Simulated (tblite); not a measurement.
Run report: Si₂H₄S₂O₄, geometry relaxation (part 1 of 2)

The run: geometry relaxation of Si₂H₄S₂O₄. Method and program: GFN2-xTB geometry optimisation, gas phase (tblite 0.8.0).

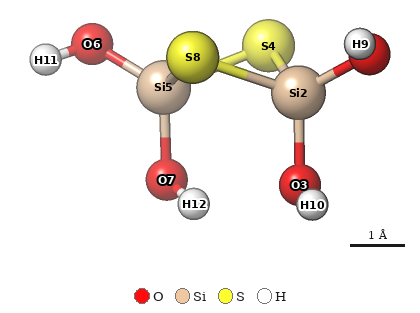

**Figure 1.** The starting structure (ball-and-stick view, seen at a tilt; atoms are numbered from 1 in the order of the input).

**Input file**
```
{"job": {"kind": "relax", "xc": "GFN2-xTB", "basis": "xTB"}, "charge": 0, "multiplicity": 1}
O      2.422724     1.698054    -0.687925
Si     1.173282     0.587390    -0.505106
O      1.603179    -1.061629    -0.687770
S     -0.634088     1.037012    -1.588808
Si    -1.550217    -0.116189    -0.018497
O     -3.158410     0.242951     0.333075
O     -1.208069    -1.777905    -0.357372
S     -0.078569     0.817851     1.238798
H      2.835900     1.966463     0.191654
H      2.413708    -1.233339    -0.155470
H     -3.492351    -0.194894     1.145861
H     -0.261207    -1.988904    -0.114242
```

The first line tells a small driver script what to run in tblite; the rest is the geometry in Å.

Machine: 1 CPU thread, shared host.

Launch command:
```bash
OMP_NUM_THREADS=1 python <driver script> task.json out
```

**The program's output**
```
step      E/eV     max force
  0    -774.92648    2.666
  1    -775.37985    1.803
  2    -775.65408    1.798
  3    -775.76464    1.630
  4    -775.93026    0.515
  5    -775.94457    0.353
  6    -775.97944    0.492
  7    -776.00122    0.664
  8    -776.02448    0.635
  9    -776.04218    0.359
 10    -776.05311    0.278
 11    -776.05994    0.224
 12    -776.06764    0.325
 13    -776.07621    0.336
 14    -776.08749    0.456
 15    -776.09980    0.389
 16    -776.10881    0.326
 17    -776.11534    0.331
 18    -776.12230    0.312
 19    -776.13293    0.369
 20    -776.14781    0.346
 21    -776.15921    0.346
 22    -776.16456    0.626
 23    -776.17385    0.341
 24    -776.17955    0.220
 25    -776.19133    0.446
 26    -776.20062    0.303
 27    -776.21454    0.407
 28    -776.22902    0.349
 29    -776.23842    0.260
 30    -776.24011    0.877
 31    -776.25125    0.275
 32    -776.25702    0.201
 33    -776.26630    0.175
 34    -776.27421    0.148
 35    -776.27727    0.169
 36    -776.28019    0.199
 37    -776.28267    0.165
 38    -776.28533    0.180
 39    -776.28913    0.197
 40    -776.29413    0.252
 41    -776.29933    0.181
 42    -776.30370    0.159
 43    -776.30563    0.234
 44    -776.30762    0.155
 45    -776.30965    0.220
 46    -776.31273    0.217
 47    -776.31483    0.163
 48    -776.31635    0.087
 49    -776.31736    0.098
 50    -776.31848    0.114
 51    -776.31985    0.119
 52    -776.32200    0.147
 53    -776.32461    0.116
 54    -776.32704    0.135
 55    -776.32849    0.089
 56    -776.32965    0.083
 57    -776.33029    0.109
 58    -776.33205    0.190
 59    -776.33399    0.209
 60    -776.33618    0.209
 61    -776.33818    0.117
 62    -776.33913    0.203
 63    -776.34002    0.099
 64    -776.34075    0.086
 65    -776.34298    0.109
 66    -776.34516    0.116
 67    -776.34721    0.113
 68    -776.34859    0.079
 69    -776.34918    0.146
 70    -776.34993    0.074
 71    -776.35031    0.069
 72    -776.35095    0.069
 73    -776.35165    0.123
 74    -776.35313    0.132
 75    -776.35486    0.165
 76    -776.35635    0.098
 77    -776.35717    0.080
 78    -776.35754    0.054
 79    -776.35776    0.044
 80    -776.35822    0.063
 81    -776.35882    0.070
 82    -776.36035    0.119
 83    -776.36236    0.167
 84    -776.36430    0.126
 85    -776.36531    0.102
 86    -776.36539    0.083
 87    -776.36576    0.030
 88    -776.36584    0.030
 89    -776.36591    0.040
 90    -776.36598    0.042
 91    -776.36609    0.035
 92    -776.36628    0.035
 93    -776.36654    0.043
 94    -776.36687    0.041
 95    -776.36708    0.037
 96    -776.36718    0.054
 97    -776.36723    0.027
 98    -776.36725    0.026
 99    -776.36729    0.021
100    -776.36732    0.016
101    -776.36736    0.019
102    -776.36740    0.026
103    -776.36746    0.024
104    -776.36751    0.015
105    -776.36756    0.017
106    -776.36759    0.022
107    -776.36765    0.023
108    -776.36773    0.028
109    -776.36782    0.030
110    -776.36791    0.027
111    -776.36798    0.031
112    -776.36805    0.033
113    -776.36816    0.030
114    -776.36826    0.030
115    -776.36832    0.029
116    -776.36828    0.071
117    -776.36838    0.010
118    -776.36839    0.008
119    -776.36841    0.014
120    -776.36842    0.012
121    -776.36846    0.017
122    -776.36850    0.015
123    -776.36853    0.009
124    -776.36854    0.007
```

**Trajectory as extended XYZ (Å, eV, eV/Å), 26 frames, from step=0 to step=124**
```
12
Properties=species:S:1:pos:R:3:forces:R:3 step=0 energy=-774.92648
O     2.4227    1.6981   -0.6879   -0.5500  -1.0570   2.1530
Si    1.1733    0.5874   -0.5051    0.5250   0.0270  -0.7140
O     1.6032   -1.0616   -0.6878    0.7520   1.9430   1.1620
S    -0.6341    1.0370   -1.5888   -0.0020  -0.1250  -1.5550
Si   -1.5502   -0.1162   -0.0185   -1.1400  -1.3300  -0.4740
O    -3.1584    0.2430    0.3331    1.8990  -1.1610   0.4940
O    -1.2081   -1.7779   -0.3574    0.7370   2.1170   1.4440
S    -0.0786    0.8179    1.2388    0.5420  -0.5720   1.6800
H     2.8359    1.9665    0.1917   -0.7490  -0.3280  -1.7910
H     2.4137   -1.2333   -0.1555   -0.8290  -0.1600  -0.7740
H    -3.4924   -0.1949    1.1459    0.2790   0.5200  -0.9700
H    -0.2612   -1.9889   -0.1142   -1.4650   0.1250  -0.6540
12
Properties=species:S:1:pos:R:3:forces:R:3 step=5 energy=-775.94457
O     2.3666    1.5965   -0.6190    0.1470   0.2490  -0.0200
Si    1.0901    0.6270   -0.4939    0.2140  -0.0470   0.2060
O     1.6173   -0.9132   -0.6326   -0.2760  -0.1900  -0.1110
S    -0.6255    0.9783   -1.7281    0.0420  -0.1990  -0.0950
Si   -1.4905   -0.0804   -0.0367   -0.0750  -0.0850   0.1510
O    -3.0315    0.1700    0.3269   -0.0200   0.2300  -0.2100
O    -1.2257   -1.6647   -0.2349   -0.0770  -0.0270   0.2460
S    -0.0346    0.7072    1.3467    0.0660  -0.0740   0.2690
H     2.8085    1.9784    0.1360   -0.1580   0.0660  -0.0520
H     2.3974   -1.2563   -0.1963   -0.0120   0.1790  -0.0870
H    -3.4790   -0.1738    1.0978    0.2120  -0.0500  -0.1060
H    -0.3272   -1.9922   -0.1716   -0.0640  -0.0520  -0.1920
12
Properties=species:S:1:pos:R:3:forces:R:3 step=10 energy=-776.05311
O     2.3652    1.6223   -0.6266   -0.1410  -0.1380   0.1000
Si    1.1041    0.6270   -0.4430    0.0160   0.1440   0.0850
O     1.5499   -0.9276   -0.6391    0.1220  -0.0320   0.0090
S    -0.5833    0.8772   -1.7327   -0.0210   0.0630   0.0280
Si   -1.4676   -0.0736   -0.0089    0.1070  -0.0790   0.1230
O    -3.0151    0.2358    0.2702    0.0830   0.0810   0.0930
O    -1.2576   -1.6724   -0.1137   -0.0510  -0.1110   0.0740
S     0.0024    0.6545    1.4271   -0.0150   0.0810  -0.2650
H     2.7669    2.0310    0.1345   -0.0270   0.1480  -0.0030
H     2.3782   -1.2047   -0.2525    0.0890  -0.1370  -0.0740
H    -3.4050   -0.1815    1.0362   -0.0820   0.0320  -0.1000
H    -0.3722   -2.0112   -0.2575   -0.0810  -0.0510  -0.0690
12
Properties=species:S:1:pos:R:3:forces:R:3 step=15 energy=-776.09980
O     2.3583    1.6167   -0.5872    0.2590   0.1030  -0.0060
Si    1.1125    0.6202   -0.4208    0.0300  -0.1400  -0.2270
O     1.5677   -0.9319   -0.6367    0.0410   0.0090  -0.0020
S    -0.5814    0.8547   -1.7123    0.0000  -0.1300   0.0720
Si   -1.4395   -0.1108    0.0262   -0.0750   0.0880  -0.1720
O    -2.9632    0.3073    0.2856    0.0110  -0.0650   0.1080
O    -1.2860   -1.7229   -0.0330    0.0510   0.1410  -0.0690
S     0.0104    0.6855    1.4082    0.0010   0.0290   0.3880
H     2.7288    2.1242    0.1300   -0.1390   0.0710  -0.0170
H     2.4123   -1.2413   -0.3130    0.0340  -0.0040  -0.0560
H    -3.4211   -0.1738    0.9707   -0.1360   0.0420  -0.0470
H    -0.4330   -2.0510   -0.3236   -0.0770  -0.1440   0.0290
12
Properties=species:S:1:pos:R:3:forces:R:3 step=20 energy=-776.14781
O     2.4052    1.6066   -0.5542    0.0980   0.0920   0.2360
Si    1.1443    0.6102   -0.4098    0.0850  -0.0430   0.2320
O     1.5940   -0.9349   -0.6409    0.0890  -0.0290  -0.0340
S    -0.5611    0.7776   -1.6918    0.0900   0.1570  -0.2290
Si   -1.4083   -0.1066    0.0591   -0.0660  -0.0210   0.3100
O    -2.9135    0.3663    0.3212   -0.1940  -0.0550   0.0940
O    -1.3000   -1.7193    0.0298    0.1180  -0.2060  -0.2020
S     0.0396    0.6911    1.4575    0.1510  -0.0530  -0.2640
H     2.6265    2.2527    0.1204   -0.1990  -0.1230  -0.2500
H     2.4575   -1.2674   -0.4003    0.0170   0.0770  -0.0080
H    -3.4798   -0.1575    0.8856    0.0530   0.0590  -0.0870
H    -0.5383   -2.1420   -0.3825   -0.2420   0.1440   0.2020
12
Properties=species:S:1:pos:R:3:forces:R:3 step=25 energy=-776.19133
O     2.4652    1.5843   -0.4765   -0.0540   0.2380   0.2820
Si    1.1973    0.5844   -0.3951    0.0170   0.0460  -0.0610
O     1.6576   -0.9443   -0.6561    0.0330  -0.1070  -0.0550
S    -0.5200    0.7476   -1.6788   -0.0200  -0.0340   0.2230
Si   -1.4005   -0.1118    0.1165    0.1000   0.0170  -0.1630
O    -2.8918    0.4120    0.3888    0.0530  -0.0080   0.0180
O    -1.3500   -1.7334    0.0519   -0.0100   0.0310  -0.0720
S     0.0992    0.6981    1.4552   -0.1190  -0.2000  -0.0420
H     2.4832    2.3778    0.0701   -0.0510  -0.2980  -0.3290
H     2.5310   -1.2854   -0.4809    0.1070   0.0950   0.0450
H    -3.5565   -0.1375    0.7962    0.0940  -0.0380  -0.0300
H    -0.6488   -2.2149   -0.3971   -0.1520   0.2560   0.1840
12
Properties=species:S:1:pos:R:3:forces:R:3 step=30 energy=-776.24011
O     2.4942    1.5491   -0.3884    0.0140  -0.7940  -0.3680
Si    1.2343    0.5396   -0.3905   -0.1600  -0.1260   0.0120
O     1.7200   -0.9755   -0.6953    0.2210   0.1190   0.0510
S    -0.4894    0.7615   -1.6537    0.0360   0.0880  -0.0670
Si   -1.4027   -0.0861    0.1067   -0.2500   0.0660   0.0150
O    -2.8847    0.4303    0.4189   -0.1260   0.2180   0.0440
O    -1.4681   -1.6972    0.0300    0.0640  -0.1220  -0.0800
S     0.1258    0.5767    1.4562    0.0630  -0.0130   0.2070
H     2.3665    2.4132   -0.0482   -0.0280   0.8380   0.2570
H     2.6213   -1.2136   -0.4847    0.0310  -0.0770  -0.0320
H    -3.5479   -0.1677    0.7557    0.0950  -0.0090  -0.0490
H    -0.7035   -2.1534   -0.3126    0.0420  -0.1890   0.0090
12
Properties=species:S:1:pos:R:3:forces:R:3 step=35 energy=-776.27727
O     2.4728    1.5351   -0.3793   -0.0860   0.1440  -0.0180
Si    1.2243    0.5104   -0.3726    0.0160   0.0170   0.0360
O     1.7798   -0.9723   -0.7044    0.0350  -0.0080   0.0420
S    -0.4917    0.7784   -1.6418    0.0840   0.0200   0.0370
Si   -1.4307   -0.0693    0.1068    0.0660  -0.0440  -0.0170
O    -2.8981    0.4796    0.4437    0.0050  -0.0400  -0.0050
O    -1.4907   -1.6853    0.0010    0.0420  -0.0630  -0.0640
S     0.1151    0.5217    1.4796    0.0640  -0.0340   0.0260
H     2.3518    2.4425   -0.0997    0.0250  -0.1210  -0.0680
H     2.6794   -1.2136   -0.4881   -0.0090   0.0370  -0.0220
H    -3.5299   -0.1747    0.7291   -0.1100   0.0460   0.0030
H    -0.7164   -2.1757   -0.2801   -0.1320   0.0450   0.0480
12
Properties=species:S:1:pos:R:3:forces:R:3 step=40 energy=-776.29413
O     2.4552    1.5577   -0.3619    0.0020  -0.0640  -0.0510
Si    1.2589    0.4729   -0.3363    0.0390   0.1000  -0.0110
O     1.8594   -0.9809   -0.7071    0.0210   0.0170   0.0690
S    -0.4409    0.7898   -1.6039   -0.1110  -0.0190   0.0750
Si   -1.4318   -0.0624    0.1220   -0.0140  -0.0320   0.0210
O    -2.8961    0.4972    0.4778    0.0020  -0.1090   0.0050
O    -1.5658   -1.6688   -0.0418   -0.1200   0.0450   0.0680
S     0.1528    0.4210    1.5131   -0.1030  -0.0710  -0.0470
H     2.2765    2.4794   -0.1980    0.0000   0.0460   0.0160
H     2.7751   -1.1783   -0.5221    0.0360  -0.0010  -0.0190
H    -3.5781   -0.1470    0.6777    0.1640   0.1780  -0.0680
H    -0.7994   -2.2037   -0.2253    0.0840  -0.0910  -0.0590
12
Properties=species:S:1:pos:R:3:forces:R:3 step=45 energy=-776.30965
O     2.4339    1.5946   -0.3673    0.0430   0.1470   0.0210
Si    1.2779    0.4710   -0.3029   -0.0100   0.0300  -0.0310
O     1.8975   -0.9747   -0.6765    0.0060   0.0430   0.0480
S    -0.4317    0.7669   -1.5648   -0.0400  -0.0320  -0.0310
Si   -1.4163   -0.0939    0.1471   -0.0120  -0.0580   0.0140
O    -2.8566    0.5250    0.4839   -0.0720   0.0020   0.0360
O    -1.6114   -1.6954   -0.0042    0.0150  -0.0190  -0.0320
S     0.1614    0.3671    1.5418    0.0250  -0.0340  -0.0250
H     2.2428    2.5249   -0.2392   -0.0020  -0.2200  -0.0070
H     2.8270   -1.1703   -0.5781    0.0060   0.0690   0.0100
H    -3.5815   -0.0855    0.6089    0.0590   0.0870  -0.0100
H    -0.8770   -2.2527   -0.2545   -0.0180  -0.0160   0.0060
12
Properties=species:S:1:pos:R:3:forces:R:3 step=50 energy=-776.31848
O     2.4351    1.6165   -0.3707   -0.0490  -0.0770   0.0370
Si    1.2998    0.4702   -0.2866   -0.0400  -0.0460  -0.0240
O     1.9600   -0.9604   -0.6380   -0.0200  -0.0260  -0.0190
S    -0.4254    0.7510   -1.5336    0.0090  -0.0420  -0.0280
Si   -1.4177   -0.1242    0.1697    0.0100   0.0070  -0.0300
O    -2.8330    0.5527    0.5074    0.0880   0.0640   0.0350
O    -1.6765   -1.7124   -0.0199    0.0600  -0.0270  -0.0080
S     0.1859    0.2730    1.5549   -0.0120   0.0260  -0.0160
H     2.1863    2.5335   -0.2940    0.0220   0.0610   0.0260
H     2.9014   -1.1128   -0.6139    0.0420   0.0760   0.0060
H    -3.5976   -0.0132    0.5573   -0.0580  -0.0190   0.0150
H    -0.9523   -2.2969   -0.2385   -0.0510   0.0020   0.0060
12
Properties=species:S:1:pos:R:3:forces:R:3 step=55 energy=-776.32849
O     2.4077    1.6142   -0.3466   -0.0110   0.0170  -0.0420
Si    1.2889    0.4492   -0.2985    0.0420  -0.0010   0.0780
O     2.0128   -0.9613   -0.6099    0.0360   0.0380  -0.0590
S    -0.4347    0.7051   -1.5464    0.0390  -0.0580  -0.0270
Si   -1.4145   -0.1571    0.1754   -0.0050  -0.0100  -0.0170
O    -2.7884    0.5780    0.5549   -0.0200  -0.0060   0.0220
O    -1.7106   -1.7366   -0.0252   -0.0550   0.0120   0.0180
S     0.1924    0.2281    1.5478   -0.0320   0.0240   0.0010
H     2.1697    2.5380   -0.3064   -0.0220  -0.0550   0.0380
H     2.9661   -1.0093   -0.6355   -0.0010   0.0030  -0.0120
H    -3.6052    0.0861    0.5267    0.0210   0.0030   0.0020
H    -1.0183   -2.3575   -0.2422    0.0070   0.0340  -0.0010
```

Timing: the GFN2-xTB geometry optimisation behind this (12 atoms in its input) took 4.2 s (wall time) on one thread of Arm Neoverse V1. The machine was shared, so the time is rough.
